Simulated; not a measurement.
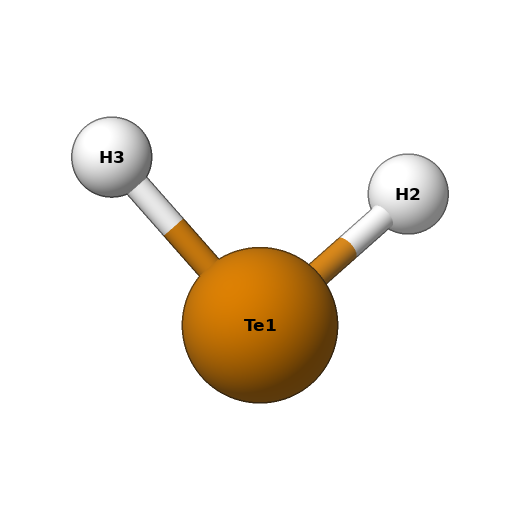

Atoms carry their numbers in the input. Computed geometry: PBE0-D4/def2-TZVP optimisation. No frequency run is at hand to confirm it as a minimum.

Give the bond lengths.

```json
{"bond": "Te1–H2", "length (Å)": "1.656"}
{"bond": "Te1–H3", "length (Å)": "1.656"}
```

Time and hardware: the PBE0-D4/def2-TZVP relaxation behind this (3 atoms in its input) needed 1.2 s of wall time on 4 threads of Arm Neoverse V2. The host was shared with other jobs. The program was a development build.
